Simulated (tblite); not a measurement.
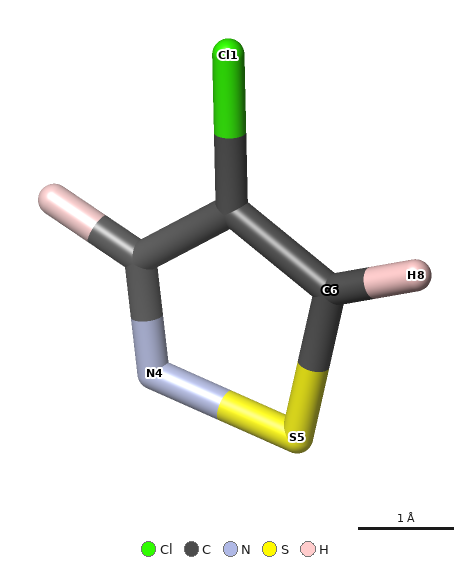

C3H2ClNS, before the relaxation. Style: stick. Shown at a tilt.

Method: tblite, GFN2-xTB geometry optimisation, gas phase.

```xyz
8

Cl    0.0820    2.3710   -0.0404
C     0.0324    0.5979   -0.0202
C    -1.0954   -0.1165   -0.0383
N    -1.0058   -1.4175   -0.0240
S     0.7010   -1.8730    0.0643
C     1.1801   -0.1345    0.0428
H    -2.1052    0.3848   -0.0918
H     2.2200    0.1971    0.0831
```

> Where does the relaxation end?

After 17 geometry steps the energy has fallen by 0.527 eV. The largest move after the best rigid fit is that of S5, 0.11 Å. Largest moves by element: S 0.11 Å, H 0.10 Å, C 0.07 Å, N 0.07 Å, Cl 0.02 Å. Some distances before and after: N4–S5 1.769 → 1.628 Å, S5–C6 1.803 → 1.709 Å, C2–C3 1.335 → 1.414 Å, Cl1–C2 1.774 → 1.714 Å. Among the angles between lasting bonds that change: C3–C2–C6 115.1° → 110.4°, Cl1–C2–C6 120.9° → 125.0°, C2–C3–H7 121.2° → 125.3°.

Step by step:

```json
{"step": "0", "E − E(0), eV": "0.0000"}
{"step": "1", "E − E(0), eV": "-0.3683"}
{"step": "2", "E − E(0), eV": "-0.4589"}
{"step": "3", "E − E(0), eV": "-0.4948"}
{"step": "4", "E − E(0), eV": "-0.5030"}
{"step": "5", "E − E(0), eV": "-0.5135"}
{"step": "6", "E − E(0), eV": "-0.5182"}
{"step": "7", "E − E(0), eV": "-0.5241"}
{"step": "8", "E − E(0), eV": "-0.5263"}
{"step": "9", "E − E(0), eV": "-0.5270"}
{"step": "10", "E − E(0), eV": "-0.5271"}
{"step": "11", "E − E(0), eV": "-0.5272"}
{"step": "12", "E − E(0), eV": "-0.5273"}
{"step": "13", "E − E(0), eV": "-0.5273"}
{"step": "14", "E − E(0), eV": "-0.5273"}
{"step": "15", "E − E(0), eV": "-0.5273"}
{"step": "16", "E − E(0), eV": "-0.5273"}
{"step": "17", "E − E(0), eV": "-0.5273"}
```

Final geometry:

```xyz
8

Cl    0.1060    2.3765   -0.0419
C     0.0641    0.6636   -0.0123
C    -1.1185   -0.1103   -0.0455
N    -0.9358   -1.4000   -0.0149
S     0.6470   -1.7766    0.0547
C     1.1648   -0.1483    0.0456
H    -2.1178    0.2836   -0.0920
H     2.1993    0.1209    0.0818
```

The end point in the same view:

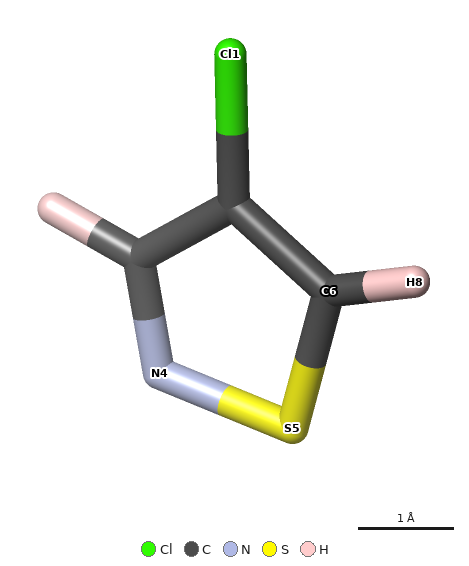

Cost: the GFN2-xTB geometry optimisation behind this (8 atoms in its input) took 0.08 s (wall time) on one thread of Arm Neoverse V1, with a peak memory of 0.18 GiB. The host was shared, so the time is rough.
